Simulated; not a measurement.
# CCSDTQ/STO-3G run of SiH2SO (SMILES O[Si]S)

What is the electronic atomisation energy of SiH2SO at CCSDTQ/STO-3G? 

The results are computed with an electronic-structure code.

75 further runs of the same task are left out: 3 that didn't finish, 72 set aside as unsound or not needed.

## (1) Starting point

SiH2SO has 5 atoms, charge 0, and is taken as a singlet. As SMILES, `O[Si]S`. The coordinates come from a PBE0-D4/def2-TZVP relaxation. This is one conformer, not always the lowest.

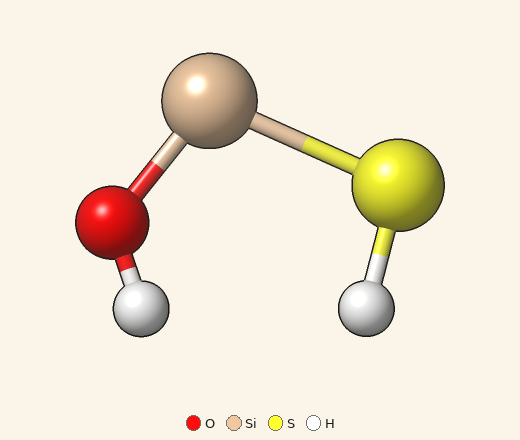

The structure, seen from a chosen angle (oxygen red, silicon light orange, sulfur yellow, hydrogen white).

## (2) The energy at CCSDTQ/STO-3G

Contents of input.yaml:

```yaml
basis:
  gaussian: {orbitals: STO-3G}
crystal:
  periodic: [false, false, false]
  atoms:
    - {symbol: O, position_ang: [-1.194700, -0.658900, -0.325800]}
    - {symbol: Si, position_ang: [-0.956800, 0.951300, -0.079500]}
    - {symbol: S, position_ang: [1.167700, 1.118600, 0.360300]}
    - {symbol: H, position_ang: [-0.489400, -1.308100, -0.267200]}
    - {symbol: H, position_ang: [1.523000, -0.176500, 0.270700]}
magnetization: {spin_polarized: false}
correlation: {method: ccsdtq, frozen_orbitals: {H: 0, O: 1, S: 5, Si: 5}}
accuracy: high
scf: {omitted_lower_state_checks: [cluster_reference, increment]}
```

Started as:

```
$ dft run input.yaml --threads 1 --pin off --max-ram 2610MiB --events-out events.jsonl --progress --plain --runs-dir runs
```

The log of the run:

```text
Warning: RAYON_NUM_THREADS=1 ignored (pool sized by the plan → 1); use --threads N
Functional definition: HF
  name "HF"
  exchange = exact_x
  correlation = 0
these checks for a lower state are left out or cut short: cluster_reference, increment
459 factors; integrals over basis functions are off by at most 3.2e-8 eV
mean field evaluation 1: about -20509.2195 eV, gradient 2.2e1 eV
mean field evaluation 2: about -20509.2821 eV, gradient 2.2e1 eV
mean field evaluation 4: about -20511.2192 eV, gradient 1.2e0 eV
mean field evaluation 8: about -20511.2278 eV, gradient 2.5e-2 eV
mean field -20511.22784832 eV, -753.7737204162 hartree, gradient 5.3e-8 eV, S^2 0.000000; 0 other end points of the search recorded, 0 dependent functions left out
11 core orbitals not correlated: weight in the atoms' cores, before any rotation towards them, 1.000 or more for the frozen orbitals, at most 0.000 for the correlated occupied ones
reference -20511.22784832 eV, -753.7737204162 hartree; 9, 9 occupied and 5, 5 virtual orbitals, 459 factors
second order -2.59418213 eV of doubles, -0.00000000 eV of singles
cycle   1  -2.94594775 eV  change   -3.5e-1 eV  update   1.1e-1
cycle   2  -3.26267112 eV  change   -3.2e-1 eV  update   5.6e-2
cycle   3  -3.42620322 eV  change   -1.6e-1 eV  update   3.3e-2
cycle   4  -3.45160003 eV  change   -2.5e-2 eV  update   1.2e-2
cycle   5  -3.45431879 eV  change   -2.7e-3 eV  update   7.9e-3
cycle   6  -3.45266669 eV  change    1.7e-3 eV  update   2.8e-3
cycle   7  -3.45294609 eV  change   -2.8e-4 eV  update   1.1e-3
cycle   8  -3.45277453 eV  change    1.7e-4 eV  update   4.8e-4
cycle   9  -3.45243611 eV  change    3.4e-4 eV  update   1.6e-4
cycle  10  -3.45256439 eV  change   -1.3e-4 eV  update   8.6e-5
cycle  11  -3.45256204 eV  change    2.3e-6 eV  update   4.2e-5
cycle  12  -3.45255943 eV  change    2.6e-6 eV  update   1.3e-5
cycle  13  -3.45256799 eV  change   -8.6e-6 eV  update   7.5e-6
cycle  14  -3.45256760 eV  change    3.8e-7 eV  update   3.1e-6
cycle  15  -3.45256574 eV  change    1.9e-6 eV  update   1.7e-6
cycle  16  -3.45256432 eV  change    1.4e-6 eV  update   6.4e-7
cycle  17  -3.45256432 eV  change   -2.0e-9 eV  update   2.2e-7
cycle  18  -3.45256439 eV  change   -7.0e-8 eV  update   1.3e-7
cycle  19  -3.45256446 eV  change   -7.0e-8 eV  update   1.1e-7
cycle  20  -3.45256452 eV  change   -5.9e-8 eV  update   3.4e-8
cycle  21  -3.45256448 eV  change    3.9e-8 eV  update   2.4e-8
cycle  22  -3.45256449 eV  change   -1.5e-8 eV  update   1.6e-8
cycle  23  -3.45256448 eV  change    1.5e-8 eV  update   8.2e-9
cycle  24  -3.45256448 eV  change    1.9e-9 eV  update   3.2e-9
cycle  25  -3.45256447 eV  change   5.5e-10 eV  update   1.8e-9
Total energy: -20514.68041280 eV, -753.9005998204 hartree
Checks for a lower state left out: cluster_reference, increment
```

Wall time 7.2 s (1 thread of Arm Neoverse V2, shared host); peak memory 0.15 GiB.

## (3) The H atom: a single-point energy at UHF/STO-3G

Contents of run.yaml:

```yaml
crystal:
  periodic: [false, false, false]
  atoms:
    - {symbol: H, position_ang: [0.000000, 0.000000, 0.000000]}
basis:
  gaussian: {orbitals: STO-3G}
total_charge: 0
accuracy: high
hamiltonian: {xc: hf}
magnetization: {spin_polarized: true, initial_magnetization: 1}
```

Run the same way, it converges to -0.46658 Eh (log not shown).

## (4) The O atom

Contents of job.yaml:

```yaml
crystal:
  periodic: [false, false, false]
  atoms:
    - {symbol: O, position_ang: [0.000000, 0.000000, 0.000000]}
basis:
  gaussian:
    orbitals: STO-3G
magnetization:
  spin_polarized: true
  initial_magnetization: 2
correlation:
  method: ccsdtq
  frozen_orbitals: {O: 1}
accuracy: high
scf:
  omitted_lower_state_checks: [cluster_reference, increment]
```

Started as:

```
$ dft run job.yaml --threads 1 --pin off --max-ram 2610MiB --events-out events.jsonl --progress --plain --runs-dir runs
```

The log of the run:

```text
Warning: RAYON_NUM_THREADS=1 ignored (pool sized by the plan → 1); use --threads N
[... 4 set-up lines as earlier in the session ...]
these checks for a lower state are left out or cut short: cluster_reference, increment
15 factors; integrals over basis functions are off by at most 1.1e-9 eV
mean field evaluation 1: about -2008.3132 eV, gradient 1.7e-14 eV
mean field evaluation 2: about -2008.3132 eV, gradient 0.0e0 eV
mean field -2008.31323932 eV, -73.8041502613 hartree, gradient 0.0e0 eV, S^2 2.000000; 2 other end points of the search recorded, 0 dependent functions left out
1 core orbitals not correlated: weight in the atoms' cores, before any rotation towards them, 1.000 or more for the frozen orbitals, at most 0.000 for the correlated occupied ones
reference -2008.31323932 eV, -73.8041502613 hartree; 4, 2 occupied and 0, 2 virtual orbitals, 15 factors
second order 0.00000000 eV of doubles, 0.00000000 eV of singles
cycle   1  0.00000000 eV  change     0.0e0 eV  update    0.0e0
cycle   2  0.00000000 eV  change     0.0e0 eV  update    0.0e0
Total energy: -2008.31323932 eV, -73.8041502613 hartree
Checks for a lower state left out: cluster_reference, increment
```

Run time: 0.54 s. Hardware: 1 thread of Arm Neoverse V2, shared host.

## (5) The S atom

Changes to job.yaml since step 4:

```diff
@@ -3,3 +3,3 @@
   atoms:
-    - {symbol: O, position_ang: [0.000000, 0.000000, 0.000000]}
+    - {symbol: S, position_ang: [0.000000, 0.000000, 0.000000]}
 basis:
@@ -12,3 +12,3 @@
   method: ccsdtq
-  frozen_orbitals: {O: 1}
+  frozen_orbitals: {S: 5}
 accuracy: high
```

Run the same way, it converges to -393.13022 Eh (log not shown).

## (6) The Si atom

Contents of in.yaml:

```yaml
crystal:
  periodic: [false, false, false]
  atoms:
    - {symbol: Si, position_ang: [0.000000, 0.000000, 0.000000]}
basis:
  gaussian:
    orbitals: STO-3G
magnetization:
  spin_polarized: true
  initial_magnetization: 2
correlation:
  method: ccsdtq
  frozen_orbitals: {Si: 5}
accuracy: high
scf:
  omitted_lower_state_checks: [cluster_reference, increment]
```

Started as:

```
$ dft run in.yaml --threads 1 --pin off --max-ram 2610MiB --events-out events.jsonl --progress --plain --runs-dir runs
```

The log of the run:

```text
Warning: RAYON_NUM_THREADS=1 ignored (pool sized by the plan → 1); use --threads N
[... 4 set-up lines as earlier in the session ...]
these checks for a lower state are left out or cut short: cluster_reference, increment
42 factors; integrals over basis functions are off by at most 2.5e-9 eV
mean field evaluation 1: about -7767.9286 eV, gradient 9.3e-1 eV
mean field evaluation 2: about -7767.9294 eV, gradient 9.3e-1 eV
mean field evaluation 4: about -7767.9315 eV, gradient 4.9e-6 eV
mean field evaluation 8: about -7767.9253 eV, gradient 1.5e0 eV
mean field evaluation 16: about -7767.9315 eV, gradient 4.8e-4 eV
mean field -7767.93148641 eV, -285.4662168327 hartree, gradient 2.1e-9 eV, S^2 2.000003; 3 other end points of the search recorded, 0 dependent functions left out
5 core orbitals not correlated: weight in the atoms' cores, before any rotation towards them, 1.000 or more for the frozen orbitals, at most 0.000 for the correlated occupied ones
reference -7767.93148641 eV, -285.4662168327 hartree; 3, 1 occupied and 1, 3 virtual orbitals, 42 factors
second order -0.19861568 eV of doubles, 0.00000000 eV of singles
cycle   1  -0.29002692 eV  change   -9.1e-2 eV  update   3.3e-2
cycle   2  -0.36558834 eV  change   -7.6e-2 eV  update   1.5e-2
cycle   3  -0.36497855 eV  change    6.1e-4 eV  update   1.2e-4
cycle   4  -0.36498325 eV  change   -4.7e-6 eV  update   9.5e-7
cycle   5  -0.36498321 eV  change    4.5e-8 eV  update   9.2e-9
cycle   6  -0.36498321 eV  change  -2.9e-10 eV  update  1.1e-10
cycle   7  -0.36498321 eV  change  -2.3e-10 eV  update  4.7e-11
Total energy: -7768.29646962 eV, -285.4796297181 hartree
Checks for a lower state left out: cluster_reference, increment
```

It took 0.56 s on 1 thread of Arm Neoverse V2, shared host.

## (7) Results

At CCSDTQ/STO-3G, 11 core orbitals frozen:

| quantity | value |
| --- | --- |
| molecule: total energy | -753.90060 Eh |
| molecule: correlation energy (11 core orbitals frozen) | -126.9 mEh |
| molecule: T1 diagnostic | 0.020 |
| H atom: total energy | -0.46658 Eh |
| H atom: ⟨S²⟩ | 0.750 |
| O atom: total energy | -73.80415 Eh |
| O atom: correlation energy (1 core orbital frozen) | 0.0 mEh |
| O atom: ⟨S²⟩ of the reference determinant | 2.000 |
| O atom: T1 diagnostic | 0.000 |
| S atom: total energy | -393.13022 Eh |
| S atom: correlation energy (5 core orbitals frozen) | 0.0 mEh |
| S atom: ⟨S²⟩ of the reference determinant | 2.000 |
| S atom: T1 diagnostic | 0.000 |
| Si atom: total energy | -285.47963 Eh |
| Si atom: correlation energy (5 core orbitals frozen) | -13.4 mEh |
| Si atom: ⟨S²⟩ of the reference determinant | 2.000 |
| Si atom: T1 diagnostic | 0.000 |
| electronic atomisation energy | 15.060 eV |

In words: Taking the molecule apart into free atoms costs 15.06 eV (347 kcal/mol), before zero-point energy and without spin-orbit coupling. In a minimal basis such a difference can be off by several eV, whatever the method.
